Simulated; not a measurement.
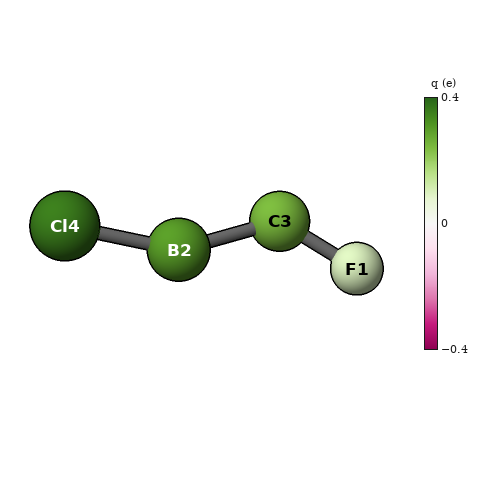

Atoms are coloured by their Mulliken charges. Charge +1, singlet. The computed structure is the end point of a PBE0-D4/def2-TZVP optimisation. No frequency run is at hand to confirm it as a minimum. Method: RKS PBE0-D4/def2-TZVP.

Give the Mulliken charges atom by atom.

| atom | value (e) |
| --- | --- |
| F1 | 0.10 |
| B2 | 0.30 |
| C3 | 0.25 |
| Cl4 | 0.35 |

Mulliken values depend strongly on the basis set and can even reverse the polarity of a bond.

The PBE0-D4/def2-TZVP run behind this (4 atoms in its input) took 4.9 s of wall time on 2 threads of AMD EPYC 9R45. The host was shared, so the time is rough. The program was a development build.
